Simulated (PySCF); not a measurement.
## Electronic structure of C$_{5}$H$_{5}$F in real space

Input

```
{"job": {"kind": "nmr", "xc": "B3LYP", "basis": "pcSseg-1", "pop": false}, "charge": 0, "multiplicity": 1}
F     -0.252836     1.230983    -2.241537
C     -0.196334     0.582194    -1.085666
C     -0.304665     1.201581     0.160762
C     -0.124033     0.195405     1.128081
C      0.111413    -1.071972     0.405854
C      0.064434    -0.784579    -0.971139
H     -0.451238     2.264127     0.341381
H      1.058801    -0.354227     0.966783
H     -0.289916     0.265069     2.202888
H      0.140431    -2.051328     0.882947
H      0.243944    -1.477254    -1.790356
```

Run with:

```sh
OMP_NUM_THREADS=1 python ens_run.py task.json out
```

Geometry: PBE0-D3(BJ)/def2-SVP.

Theory: B3LYP/pcSseg-1, SCF density, gas phase, non-relativistic in PySCF.

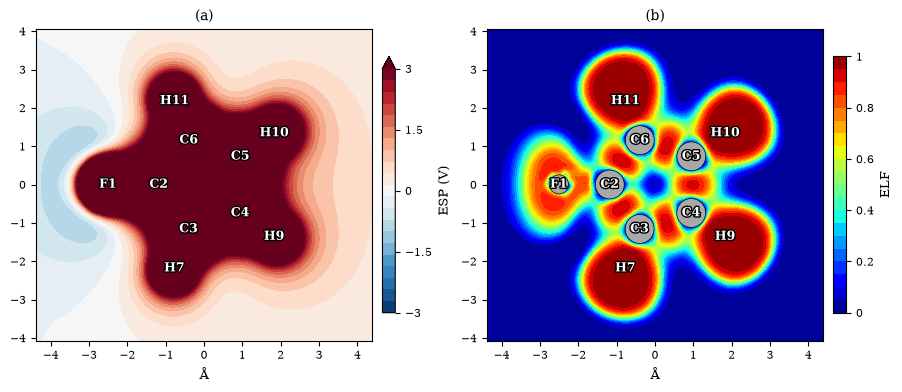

Figure 1. (a) molecular electrostatic potential; (b) electron localisation function on the plane of atoms C2, C6 and C5. Grey discs cover the atomic cores in the ELF map.

> Interpret the plot.

The plane passes through F, C and H nuclei. C–F (1.33 Å): the ELF peaks at about 0.85 between the atoms, as expected for a polar covalent bond. C–C (1.40 Å): the ELF peaks at about 0.95 between the atoms: a covalent bond. C–H (1.09 Å): the ELF climbs to about 1 towards the hydrogen, as it does in any bond to H; an ordinary covalent bond to hydrogen. C–C (1.48 Å): the ELF peaks at about 0.90 between the atoms, as expected for localised, covalent bonding. The ELF also peaks beside F1, away from the bonds: lone-pair regions. In this plane, outside the dense part of the molecule, the potential is most negative (−1.0 V) near F1.

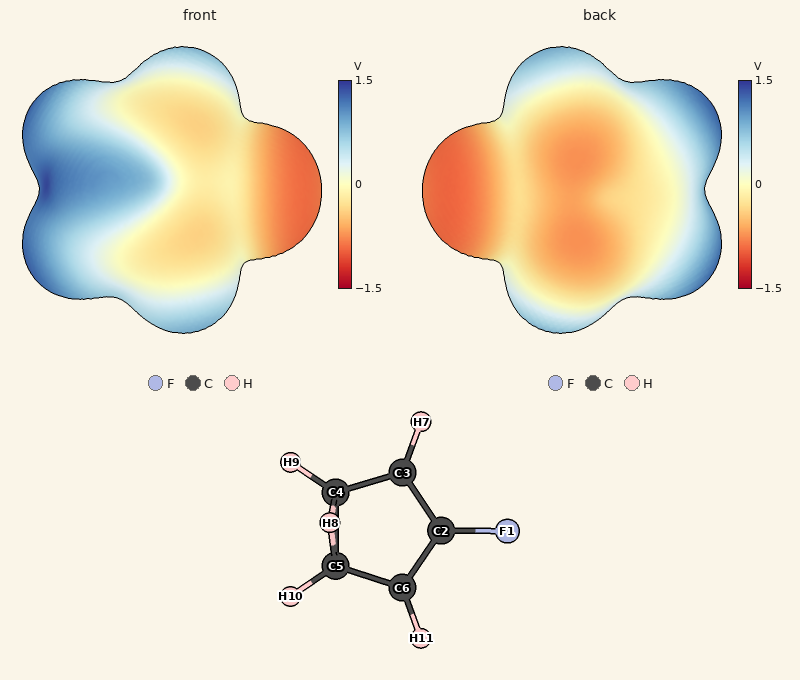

Figure 2. The electrostatic potential painted on the density surface at 0.002 e/bohr³, seen from the front and from behind; red is negative and blue positive. The bare structure is drawn below in the same view.

> Which sites attract a positive test charge, and which a negative one?

A positive charge is drawn to the negative regions and a negative charge to the positive ones. The most negative region (about −0.9 V) lies over F1, the most positive (about +1.3 V) over C4, C5 and H8.

Time and hardware: the B3LYP/pcSseg-1 NMR shielding run behind this (11 atoms in its input) took 12 s of wall time on one thread of Arm Neoverse V1, with a peak memory of 0.61 GiB. The host was shared with other jobs.
